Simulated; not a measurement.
Consider TaSe2 (1T sheet).

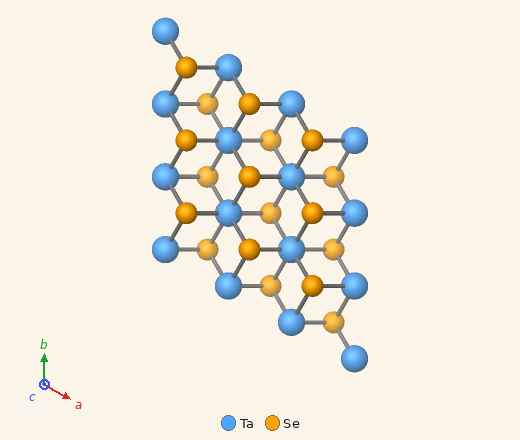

The structure (tantalum blue, selenium orange). 3×3×1 cells are drawn. Some periodic images of atoms are drawn too.

The cell holds 3 atoms: 1 Ta and 2 Se. Its edges and angles: a = 3.530 Å, b = 3.530 Å, c = 29.947 Å, α = 90.0°, β = 90.0°, γ = 120.0°. Vacuum lies along c.

```
Ta Se
1.0
     0.00000    2.49597    2.49597
     2.49597   -2.49597    0.00000
    17.28985   17.28985  -17.28985
Ta Se
1 2
Direct
  0.00000 0.00000 0.31845
  0.33333 0.66667 0.37290
  0.66667 0.33333 0.26401
```

The structure was relaxed with PBE. The structure was generated from a model, not taken from a measurement. The runs that relaxed it are not among those shown. The program's search for lower electronic states was switched off, so nothing shows that the state found is the lowest. Spin-orbit coupling is left out unless a run names it. PAW set soft_2, made with PBE.

A constrained-RPA run (non-magnetic PBE; Ta t2g, bands v1 to c2, 6×6×1 mesh, medium accuracy) builds 3 functions on bands 3.5 eV wide, with 1.0 electrons in the window. The bare on-site interaction is 8.8 eV and the bare J 0.30 eV.

Question: Estimate U, U′ and J.

On the Ta t2g shell, U = 1.57 eV (18 % of the bare value), U′ = 1.12 eV, J = 0.21 eV.

The parent state is non-magnetic and the interaction static (zero frequency); U depends on the window and the orbitals, so it belongs to this model alone. Spin-orbit coupling, which is strong for atoms this heavy, is left out.

Run time: 89 s on 8 threads of Arm Neoverse V2, shared host (SCF and constrained RPA, PBE, TaSe2, 3 atoms, k-mesh 9×9×1, cutoff 420 eV, screening k-mesh 6×6×1).

[Paths, hosts, dates, memory and timing lines, banners, echoed tables and standing remarks are left out of the program output.]

[Logs are printed without paths, hosts, clocks, repeated set-up lines and the standing remarks that a program may print on its own settings, such as how far it seeks lower states.]

[Runs of the session that timed out or met a known fault of the program may be left out.]

[Hosts, paths, dates, database ids (printed as entryN), source tags and the programs' standing remarks are cut or masked in the printed files.]
